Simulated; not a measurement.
# Se on Mo(110): change of the work function

Wanted: Δφ(θ) for Se/Mo(110), starting from the hollow site.

Main program and level: unnamed code; plane-wave DFT, PBE, built-in PAW.

## 1. Starting point

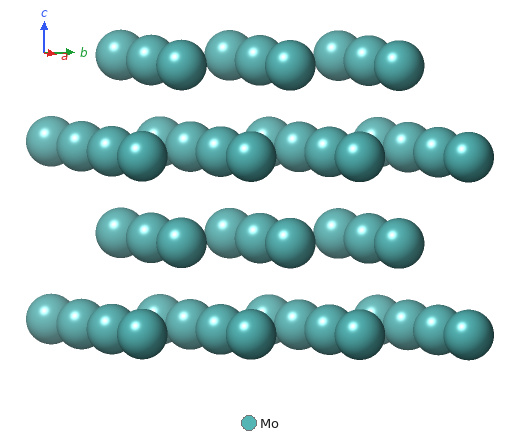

The cell as given, from the side, with the c axis up (molybdenum teal). 3×3×1 cells are drawn. Some periodic images of atoms are drawn too.

The cell holds 4 atoms: 4 Mo. Its edges and angles: a = 2.728 Å, b = 2.728 Å, c = 24.682 Å, α = 90.0°, β = 90.0°, γ = 70.5°. Vacuum lies along c.

## 2. The clean slab

The bare slab comes first, as the zero from which every change is counted. The two lowest layers are held at bulk places and the upper ones relax. The dipole correction removes the false field that a one-sided slab makes across the periodic vacuum, so each face gets a flat vacuum level of its own.

Contents of input.yaml:

```yaml
crystal:
  lattice:
    - [2.2273863607, -1.575, 0.0]
    - [2.2273863607, 1.575, 0.0]
    - [0.0, 0.0, 24.6821590822]
  atoms:
    - { symbol: Mo, position: [0.0, 0.0, 0.3646358477] }
    - { symbol: Mo, position: [0.5, 0.5, 0.4548786159] }
    - { symbol: Mo, position: [0.0, 0.0, 0.5451213841] }
    - { symbol: Mo, position: [0.5, 0.5, 0.6353641523] }
kpoints:
  mp_grid: { grid: [12, 12, 1] }
hamiltonian:
  xc: pbe
scf:
  occupations: { method: fermi_dirac, width: 0.1 }
  convergence: { dr2_threshold: 1.0e-08 }
efield:
  axis: 3
  dipole_correction: true
  ramp_position: 0.97
  ramp_width: 0.06
relax:
  f_tol: 0.02
  max_steps: 60
  constraints: [{ sites: [0, 1] }]
output:
  write_potential: true
  write_density: true
  volumetric_format: npy
```

Started as:

```console
$ dft run input.yaml --threads 4 --pin off --max-ram 6144MiB --backend cpu --events-out ev --progress --plain --runs-dir out
```

Numbers of over 12 decimals in the logs are rounded to 6 here.

The program printed:

```text
Engine: dft, aarch64-unknown-linux-gnu
Pseudopotentials: kind: paw
Pseudopotential: Mo, paw, valence charge 14, recommended cutoff 420 eV (normal), Mo.paw
Functional definition: PBE
  parameter kappa = 0.804
  parameter beta = 0.066725
  exchange = pbe_x(kappa = kappa, mu = beta*pi^2/3)
  correlation = pbe_c(beta = beta)
Crystal: 4 atoms, lattice volume = 173.177 Å³
Basis set: ecut = 420 eV, 3445 PW (Γ), exchange–correlation on 40×40×360 points (8 copies of the dense FFT grid, shifted against one another)
Bands: 34, of which v1, the nominal top of the filled ones, is band 28 counted from 1 (27 counted from 0)
Symmetry: 4 space group operations
k-points: 43 of 144
Non-local potential: Mo, projectors of the file, l = 0: 3, l = 1: 2, l = 2: 2, l = 3: 1
PAW form: soft (Blöchl's): semilocal exchange-correlation on the pseudo side does not see the compensation charge
PAW one-centre angular grid: Mo, 590 points (default); XC on 64 Gauss nodes
Initial density: superposition of atomic densities (neutral atoms: chi_scale 0, normalization atom), corrected by the library's trained network
Initial wavefunctions: pseudopotential atomic-orbital guess
Functional: x = pbe(κ = 0.804, μ = 0.219515), c = pbe(β = 0.066725)
SCF iter   1: F=—  HF=-19821.647128 eV  |F-HF|=—  |Δ(HF+E_count)|=         —  Δρ=3.78e-3  dr2=1.40e-1  ethr=1.77e-3  p=-0.000 e·Å  D=-4.77e-14 V/Å  ΔV_dip=0.00 eV  dr2_dipole=1.17e-6  V_vac-E_F(+/−)=4.86/4.86 eV  ⟨swp⟩=8.9  Hψ=15645  notcnv=0  defer=5
efield: sawtooth ramp at fractional position 0.9700 (set: `efield.ramp_position`, or a place that a band, a saddle search or an elastic batch's reference lends), width 0.0600; the density the first Hamiltonian is built on has a dipole p = -0.000 e·Å; the dipole correction subtracts the counter field D = -4.77e-14 V/Å, which shifts the + side's vacuum level by +0.00 eV against the − side's; the planar-averaged density in the ramp window peaks in size at 1.4e-5 e/Å³
automatic band count: the SCF goes on with 40 bands, as 34 were too few: the levels above may hold too much charge
preconditioner: auto → LDOS  [metal: Δε(μ)=0.026 eV  Ē_g=5.170 eV  σ=0.100 eV  W_gap=0.07  n_scr=16 (ndim 8)  ℏωp=13.8 eV  f_vac=0.563  D(μ)=3.57/eV (n_scr^D=14)  β→1.0]
SCF iter   2: F=—  HF=-19821.643445 eV  |F-HF|=—  |Δ(HF+E_count)|=   3.68e-3  Δρ=1.93e-3  dr2=1.96e-2  ethr=2.50e-4  p=0.000 e·Å  D=4.94e-6 V/Å  ΔV_dip=-0.00 eV  dr2_dipole=1.04e-6  V_vac-E_F(+/−)=4.70/4.70 eV  ⟨swp⟩=2.1  Hψ=2763  notcnv=0  defer=21
SCF iter   3: F=—  HF=-19821.641432 eV  |F-HF|=—  |Δ(HF+E_count)|=   2.01e-3  Δρ=5.02e-4  dr2=1.45e-3  ethr=3.50e-5  p=0.000 e·Å  D=3.71e-6 V/Å  ΔV_dip=-0.00 eV  dr2_dipole=1.26e-7  V_vac-E_F(+/−)=4.72/4.72 eV  ⟨swp⟩=2.2  Hψ=2388  notcnv=0  defer=21
SCF iter   4: F=—  HF=-19821.641192 eV  |F-HF|=—  |Δ(HF+E_count)|=   2.41e-4  Δρ=1.36e-4  dr2=7.48e-5  ethr=2.60e-6  p=0.000 e·Å  D=1.73e-6 V/Å  ΔV_dip=-0.00 eV  dr2_dipole=3.26e-8  V_vac-E_F(+/−)=4.71/4.71 eV  ⟨swp⟩=3.0  Hψ=2598  notcnv=0  defer=21
SCF iter   5: F=—  HF=-19821.641212 eV  |F-HF|=—  |Δ(HF+E_count)|=   2.06e-5  Δρ=3.96e-5  dr2=6.14e-6  ethr=1.34e-7  p=0.000 e·Å  D=1.84e-7 V/Å  ΔV_dip=-0.00 eV  dr2_dipole=7.59e-10  V_vac-E_F(+/−)=4.70/4.70 eV  ⟨swp⟩=2.6  Hψ=2473  notcnv=0  defer=21
SCF iter   6: F=—  HF=-19821.641292 eV  |F-HF|=—  |Δ(HF+E_count)|=   7.97e-5  Δρ=1.55e-5  dr2=8.69e-7  ethr=1.10e-8  p=-0.000 e·Å  D=-9.75e-8 V/Å  ΔV_dip=0.00 eV  dr2_dipole=2.59e-12  V_vac-E_F(+/−)=4.70/4.70 eV  ⟨swp⟩=2.1  Hψ=2413  notcnv=0  defer=21
SCF iter   7: F=—  HF=-19821.641293 eV  |F-HF|=—  |Δ(HF+E_count)|=   4.78e-7  Δρ=4.02e-6  dr2=7.38e-8  ethr=1.55e-9  p=-0.000 e·Å  D=-1.25e-7 V/Å  ΔV_dip=0.00 eV  dr2_dipole=3.69e-11  V_vac-E_F(+/−)=4.69/4.69 eV  ⟨swp⟩=2.1  Hψ=2303  notcnv=0  defer=21
SCF iter   8: F=-19821.641293 eV  HF=-19821.641293 eV  |F-HF|=4.27e-9  |Δ(HF+E_count)|=   8.39e-8  Δρ=1.47e-6  dr2=6.62e-9  ethr=1.79e-11  p=-0.000 e·Å  D=-2.43e-8 V/Å  ΔV_dip=0.00 eV  dr2_dipole=1.83e-12  V_vac-E_F(+/−)=4.69/4.69 eV  ⟨swp⟩=10.7  Hψ=11440  notcnv=0
SCF 1 converged in 8 iterations: F = -19821.641293 eV  dr2 = 6.62e-9
  greatest PAW one-centre occupation: 0.998 electrons in one spin orbital (limit 2), on the Mo atom at site 0 (counted from 0), in its partial waves of l = 0
relax step   1: F+E_penalty+E_count = -19821.64129266 eV  Δ(F+E_penalty+E_count) = +0.000e0 eV  max|allowed force component| = 6.071e-1 eV/Å  Δτ_max = 0.0000 Å  (8 SCF iters, accepted)
Bands: 40, of which v1, the nominal top of the filled ones, is band 28 counted from 1 (27 counted from 0)
Initial density: handed on by an earlier stage of this run
Initial wavefunctions: those handed on with the density
iter 1 solved again at ethr=6.81e-4 eV; its pass at ethr=3.10e-3 eV (dr2=3.81e-1 eV) is discarded
SCF iter   1: F=—  HF=-19821.655302 eV  |F-HF|=—  |Δ(HF+E_count)|=         —  Δρ=9.01e-3  dr2=3.79e-1  ethr=6.81e-4  p=0.000 e·Å  D=7.11e-7 V/Å  ΔV_dip=-0.00 eV  dr2_dipole=2.16e-3  V_vac-E_F(+/−)=4.71/4.71 eV  ⟨swp⟩=1.6  Hψ=6582  notcnv=0  defer=26
efield: sawtooth ramp at fractional position 0.9700 (set: `efield.ramp_position`, or a place that a band, a saddle search or an elastic batch's reference lends), width 0.0600; the density the first Hamiltonian is built on has a dipole p = 0.000 e·Å; the dipole correction subtracts the counter field D = 7.11e-7 V/Å, which shifts the + side's vacuum level by -0.00 eV against the − side's; the planar-averaged density in the ramp window peaks in size at 3.6e-6 e/Å³
preconditioner: auto → LDOS  [metal: Δε(μ)=0.032 eV  Ē_g=5.280 eV  σ=0.100 eV  W_gap=0.08  n_scr=16 (ndim 8)  ℏωp=13.8 eV  f_vac=0.569  D(μ)=3.64/eV (n_scr^D=14)  β→1.0]
SCF iter   2: F=—  HF=-19821.637650 eV  |F-HF|=—  |Δ(HF+E_count)|=   1.77e-2  Δρ=4.01e-3  dr2=1.08e-1  ethr=6.78e-4  p=0.007 e·Å  D=7.44e-3 V/Å  ΔV_dip=-0.18 eV  dr2_dipole=1.22e-3  V_vac-E_F(+/−)=4.51/4.69 eV  ⟨swp⟩=2.3  Hψ=2710  notcnv=0  defer=26
SCF iter   3: F=—  HF=-19821.629266 eV  |F-HF|=—  |Δ(HF+E_count)|=   8.38e-3  Δρ=1.79e-3  dr2=1.82e-2  ethr=1.92e-4  p=0.006 e·Å  D=6.37e-3 V/Å  ΔV_dip=-0.16 eV  dr2_dipole=2.87e-4  V_vac-E_F(+/−)=4.55/4.71 eV  ⟨swp⟩=2.4  Hψ=3010  notcnv=0  defer=26
SCF iter   4: F=—  HF=-19821.625514 eV  |F-HF|=—  |Δ(HF+E_count)|=   3.75e-3  Δρ=4.20e-4  dr2=7.00e-4  ethr=3.26e-5  p=0.007 e·Å  D=7.29e-3 V/Å  ΔV_dip=-0.18 eV  dr2_dipole=1.75e-5  V_vac-E_F(+/−)=4.52/4.70 eV  ⟨swp⟩=3.0  Hψ=2790  notcnv=0  defer=26
[...]
SCF iter   2: F=—  HF=-19821.665870 eV  |F-HF|=—  |Δ(HF+E_count)|=   3.93e-3  Δρ=2.32e-3  dr2=4.41e-2  ethr=1.98e-4  p=0.006 e·Å  D=6.20e-3 V/Å  ΔV_dip=-0.15 eV  dr2_dipole=3.08e-3  V_vac-E_F(+/−)=4.55/4.71 eV  ⟨swp⟩=2.0  Hψ=2812  notcnv=0  defer=26
SCF iter   3: F=—  HF=-19821.662933 eV  |F-HF|=—  |Δ(HF+E_count)|=   2.94e-3  Δρ=8.29e-4  dr2=4.40e-3  ethr=7.87e-5  p=0.006 e·Å  D=6.03e-3 V/Å  ΔV_dip=-0.15 eV  dr2_dipole=6.38e-4  V_vac-E_F(+/−)=4.55/4.70 eV  ⟨swp⟩=2.0  Hψ=2291  notcnv=0  defer=26
SCF iter   4: F=—  HF=-19821.662283 eV  |F-HF|=—  |Δ(HF+E_count)|=   6.51e-4  Δρ=2.74e-4  dr2=4.17e-4  ethr=7.86e-6  p=0.005 e·Å  D=5.31e-3 V/Å  ΔV_dip=-0.13 eV  dr2_dipole=6.02e-5  V_vac-E_F(+/−)=4.57/4.70 eV  ⟨swp⟩=3.5  Hψ=3106  notcnv=0  defer=26
SCF iter   5: F=—  HF=-19821.662246 eV  |F-HF|=—  |Δ(HF+E_count)|=   3.68e-5  Δρ=7.82e-5  dr2=1.95e-5  ethr=7.45e-7  p=0.005 e·Å  D=5.03e-3 V/Å  ΔV_dip=-0.12 eV  dr2_dipole=1.51e-6  V_vac-E_F(+/−)=4.57/4.70 eV  ⟨swp⟩=2.5  Hψ=2546  notcnv=0  defer=26
SCF iter   6: F=—  HF=-19821.662253 eV  |F-HF|=—  |Δ(HF+E_count)|=   7.25e-6  Δρ=2.97e-5  dr2=1.84e-6  ethr=3.47e-8  p=0.005 e·Å  D=4.92e-3 V/Å  ΔV_dip=-0.12 eV  dr2_dipole=6.05e-9  V_vac-E_F(+/−)=4.57/4.70 eV  ⟨swp⟩=2.1  Hψ=2333  notcnv=0  defer=26
SCF iter   7: F=—  HF=-19821.662328 eV  |F-HF|=—  |Δ(HF+E_count)|=   7.45e-5  Δρ=1.27e-5  dr2=5.17e-7  ethr=3.28e-9  p=0.005 e·Å  D=4.84e-3 V/Å  ΔV_dip=-0.12 eV  dr2_dipole=2.83e-8  V_vac-E_F(+/−)=4.58/4.70 eV  ⟨swp⟩=2.1  Hψ=2436  notcnv=0  defer=26
SCF iter   8: F=—  HF=-19821.662328 eV  |F-HF|=—  |Δ(HF+E_count)|=   8.29e-8  Δρ=2.78e-6  dr2=3.22e-8  ethr=9.24e-10  p=0.005 e·Å  D=4.83e-3 V/Å  ΔV_dip=-0.12 eV  dr2_dipole=1.60e-9  V_vac-E_F(+/−)=4.58/4.70 eV  ⟨swp⟩=2.8  Hψ=3061  notcnv=0  defer=26
SCF iter   9: F=-19821.662328 eV  HF=-19821.662328 eV  |F-HF|=6.62e-9  |Δ(HF+E_count)|=   1.90e-8  Δρ=8.02e-7  dr2=1.26e-9  ethr=1.79e-11  p=0.005 e·Å  D=4.82e-3 V/Å  ΔV_dip=-0.12 eV  dr2_dipole=8.06e-15  V_vac-E_F(+/−)=4.58/4.70 eV  ⟨swp⟩=10.1  Hψ=11130  notcnv=0
SCF 3 converged in 9 iterations: F = -19821.662328 eV  dr2 = 1.26e-9
relax step   3: F+E_penalty+E_count = -19821.66232783 eV  Δ(F+E_penalty+E_count) = -2.104e-2 eV  max|allowed force component| = 1.718e-1 eV/Å  Δτ_max = 0.0695 Å  (9 SCF iters, accepted)
SCF iter   1: F=—  HF=-19821.663916 eV  |F-HF|=—  |Δ(HF+E_count)|=         —  Δρ=8.39e-4  dr2=3.50e-3  ethr=6.23e-5  p=0.005 e·Å  D=4.82e-3 V/Å  ΔV_dip=-0.12 eV  dr2_dipole=1.17e-4  V_vac-E_F(+/−)=4.57/4.69 eV  ⟨swp⟩=2.4  Hψ=3395  notcnv=0  defer=26
efield: sawtooth ramp at fractional position 0.9700 (set: `efield.ramp_position`, or a place that a band, a saddle search or an elastic batch's reference lends), width 0.0600; the density the first Hamiltonian is built on has a dipole p = 0.005 e·Å; the dipole correction subtracts the counter field D = 4.82e-3 V/Å, which shifts the + side's vacuum level by -0.12 eV against the − side's; the planar-averaged density in the ramp window peaks in size at 4.2e-6 e/Å³
preconditioner: auto → LDOS  [metal: Δε(μ)=0.010 eV  Ē_g=5.198 eV  σ=0.100 eV  W_gap=0.02  n_scr=16 (ndim 8)  ℏωp=13.8 eV  f_vac=0.567  D(μ)=3.47/eV (n_scr^D=14)  β→1.0]
SCF iter   2: F=—  HF=-19821.663778 eV  |F-HF|=—  |Δ(HF+E_count)|=   1.38e-4  Δρ=4.26e-4  dr2=1.37e-3  ethr=6.24e-6  p=0.004 e·Å  D=4.06e-3 V/Å  ΔV_dip=-0.10 eV  dr2_dipole=2.10e-5  V_vac-E_F(+/−)=4.60/4.70 eV  ⟨swp⟩=2.0  Hψ=2569  notcnv=0  defer=26
SCF iter   3: F=—  HF=-19821.663680 eV  |F-HF|=—  |Δ(HF+E_count)|=   9.75e-5  Δρ=1.70e-4  dr2=1.67e-4  ethr=2.44e-6  p=0.004 e·Å  D=4.18e-3 V/Å  ΔV_dip=-0.10 eV  dr2_dipole=3.14e-6  V_vac-E_F(+/−)=4.59/4.69 eV  ⟨swp⟩=2.0  Hψ=2242  notcnv=0  defer=26
SCF iter   4: F=—  HF=-19821.663648 eV  |F-HF|=—  |Δ(HF+E_count)|=   3.23e-5  Δρ=4.02e-5  dr2=5.53e-6  ethr=2.98e-7  p=0.004 e·Å  D=4.07e-3 V/Å  ΔV_dip=-0.10 eV  dr2_dipole=5.62e-7  V_vac-E_F(+/−)=4.60/4.70 eV  ⟨swp⟩=3.4  Hψ=3040  notcnv=0  defer=26
SCF iter   5: F=—  HF=-19821.663725 eV  |F-HF|=—  |Δ(HF+E_count)|=   7.67e-5  Δρ=1.23e-5  dr2=5.71e-7  ethr=9.88e-9  p=0.004 e·Å  D=3.99e-3 V/Å  ΔV_dip=-0.10 eV  dr2_dipole=4.19e-8  V_vac-E_F(+/−)=4.60/4.70 eV  ⟨swp⟩=2.7  Hψ=2627  notcnv=0  defer=26
SCF iter   6: F=—  HF=-19821.663725 eV  |F-HF|=—  |Δ(HF+E_count)|=   2.10e-7  Δρ=3.79e-6  dr2=5.79e-8  ethr=1.02e-9  p=0.004 e·Å  D=3.95e-3 V/Å  ΔV_dip=-0.10 eV  dr2_dipole=2.24e-9  V_vac-E_F(+/−)=4.60/4.70 eV  ⟨swp⟩=2.3  Hψ=2351  notcnv=0  defer=26
SCF iter   7: F=-19821.663725 eV  HF=-19821.663725 eV  |F-HF|=3.88e-9  |Δ(HF+E_count)|=   3.93e-8  Δρ=1.56e-6  dr2=8.52e-9  ethr=1.79e-11  p=0.004 e·Å  D=3.94e-3 V/Å  ΔV_dip=-0.10 eV  dr2_dipole=2.54e-10  V_vac-E_F(+/−)=4.60/4.70 eV  ⟨swp⟩=10.8  Hψ=11535  notcnv=0
SCF 4 converged in 7 iterations: F = -19821.663725 eV  dr2 = 8.52e-9
relax step   4: F+E_penalty+E_count = -19821.66372504 eV  Δ(F+E_penalty+E_count) = -1.397e-3 eV  max|allowed force component| = 6.160e-3 eV/Å  Δτ_max = 0.0105 Å  (7 SCF iters, accepted)
NSCF: frozen V_eff on 43 k-points
the band table was solved once a step of the walk had ended and its energy, with any forces and stress, was formed, with the checks that follow a solve (8320 applications of the Hamiltonian). They found nothing against the state; the energy, forces and stress were not computed again (output.eigenvalues in the input reference)
SCF converged after 7 iterations
Free energy (F): -19821.663725 eV
Harris-Foulkes:  -19821.663725 eV  (|F-HF|=3.88e-9)
Internal energy: -19821.546906 eV  (E = F + TS)
E sigma→0 (E₀):  -19821.605316 eV
Entropy (-TS):   -0.116819 eV (-29.205 meV/atom)
Fermi energy:    4.749028 eV
Dipole field:    D = 0.003959 V/Å  (p = 0.003789 e·Å, saw-weighted, corrected)
Work function:   Φ+ = 4.5981 eV   Φ− = 4.6959 eV
Levels:          The Fermi level and band energies are counted from a zero that moves with the ramp; work functions are not
--- Per-component energies (eV) ---
  E_band       = -1128.803101
  E_kinetic    = 1758.636077
  E_local      = -73076.344926  (includes V_loc(G=0)·N_el)
  E_nonlocal   = 573.008626
  E_hartree    = 35551.714988
  E_xc         = -730.509318
  E_vxc        = -911.323818  (∫ρ·V_xc dr)
  E_paw        = -12805.328642  (= ΣΔE_a)
  E_vpaw       = -576.218629  (= ΣTr[D̂ρ^β])
  E_aug_tail   = 0.000170  (compensation charges beyond the density's cutoff)
  E_efield     = 0.000007  (sawtooth field / dipole correction)
  E_vefield    = 0.002053  (∫n·V_field dr)
  E_ewald      = 28907.276112
  E_smearing   = -0.116819  (= −TS)
  E_closure    = -0.000000  (closes the sum)
  Σ components = -19821.663725   (vs F -19821.663725, Δ=0.00e0)
--- Forces (eV/Å), atoms counted from 1 ---
  atom   1  Mo     0.00000000     0.00000000     0.48968382
  atom   2  Mo     0.00000000    -0.00000000    -0.48732685
  atom   3  Mo     0.00000000    -0.00000000    -0.00615989
  atom   4  Mo     0.00000000     0.00000000     0.00374740
  max |Σ_I F_I| component: 5.55e-5 eV/Å
--- Band table (eV; the first three rows and the last of 43) ---
  k-point 0: bands = [... 24 lower, 3.2679, 3.3587, 3.5222, 3.7666, 4.8655, 5.1015, 5.8499, 5.9160, ... 8 higher]
  k-point 1: bands = [... 24 lower, 3.1262, 3.2374, 3.5562, 3.9741, 4.5550, 5.1890, 5.4643, 5.7715, ... 8 higher]
  k-point 2: bands = [... 24 lower, 2.9540, 3.0742, 3.7021, 3.9784, 4.4501, 4.6794, 5.6510, 5.7078, ... 8 higher]
  k-point 42: bands = [... 24 lower, 3.2412, 5.2680, 5.2859, 5.5507, 5.7353, 6.1980, 7.4154, 7.7054, ... 8 higher]
--- Relaxed structure (4 steps of the walk, 3 accepted, 0 SCFs on fresh bases) ---
  F+E_penalty+E_count = -19821.66372504 eV   max|allowed force component| = 6.160e-3 eV/Å
  atoms:
    - { symbol: Mo, position: [0.0, 0.0, 0.364636] }
    - { symbol: Mo, position: [0.500000, 0.500000, 0.454879] }
    - { symbol: Mo, position: [-3.9180990042764115e-19, 3.9180990042764115e-19, 0.546022] }
    - { symbol: Mo, position: [0.500000, 0.500000, 0.632974] }
```

Elapsed: 26 s, on 4 threads of Arm Neoverse V1, shared host; peak memory 0.6 GiB; 1.7 min of CPU time.

Relaxation path:

| step | energy less that of the first step (eV) | largest force component (eV/Å) |
| --- | --- | --- |
| 1 | 0.0000 | 0.6071 |
| 2 | 0.0156 | 0.8030 |
| 3 | -0.0210 | 0.1718 |
| 4 | -0.0224 | 0.0062 |

Relaxation step 2 was tried and not accepted.

Forces are held to the 4 operations that the run works with; a distortion that breaks them can't arise in this run.

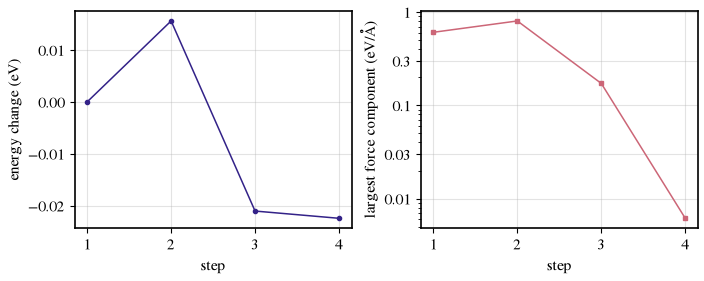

Energy and largest force along the relaxation.

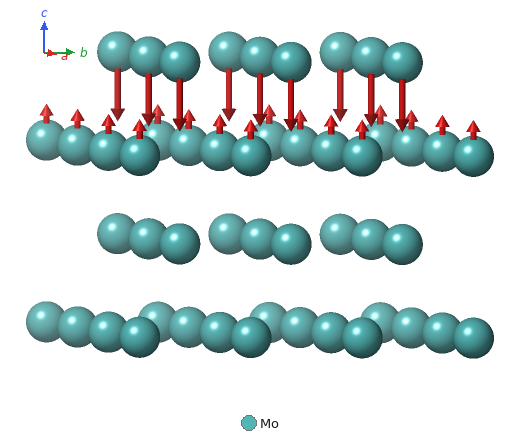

Displacements in the relaxation, exaggerated; the longest in the cell stands for 0.06 Å. 3×3×1 cells are drawn. Some periodic images of atoms are drawn too.

The atoms that moved most (Å):

| atom | dx | dy | dz | length |
| --- | --- | --- | --- | --- |
| Mo4 | 0.000 | 0.000 | -0.059 | 0.059 |
| Mo3 | 0.000 | 0.000 | 0.022 | 0.022 |

This step gave:

| Property | Result |
| --- | --- |
| energy at zero smearing | -19821.6053 eV |
| work function, upper face | 4.598 eV |
| work function, lower face | 4.696 eV |
| dipole along the normal | 0.003789 e·Å |
| step between the vacuum levels | -0.09771 eV |

Running mean over 2.227 Å of the planar mean; the ramp of the sawtooth is left out. Electron's electrostatic potential energy less the Fermi level against z:

| z (Å) | electron's electrostatic potential energy less the Fermi level (eV) |
| --- | --- |
| 4 | 4.69 |
| 6 | 4.55 |
| 8 | -5.98 |
| 10 | -12.7 |
| 12 | -12.7 |
| 14 | -13.4 |
| 16 | -11.5 |
| 18 | 3.99 |
| 20 | 4.59 |

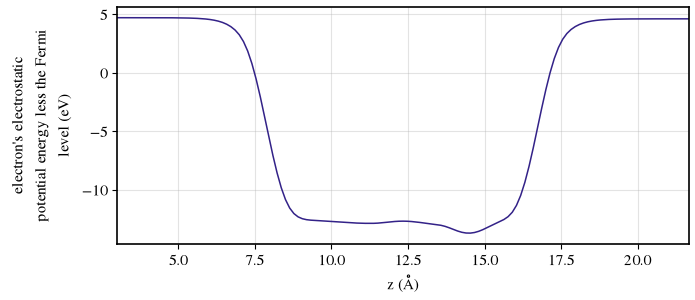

Electron's electrostatic potential energy less the Fermi level, plotted against z.

The relaxation took 4 steps and lowered the energy by 0.022 eV; the largest force on the free atoms ends at 0.0062 eV/Å.

The work function of the upper face is 4.60 eV.

[end of part 1 of 3]

[Logs are printed without paths, hosts, clocks, repeated set-up lines and the standing remarks that a program may print on its own settings, such as how far it seeks lower states.]

[Hosts, paths, dates, database ids (printed as entryN), source tags and the programs' standing remarks are cut or masked in the printed files.]

[Maps of the electrostatic potential energy from the program leave out the sawtooth potential of an applied field or a dipole correction, so their vacuum need not be flat; planar profiles and work functions include it.]
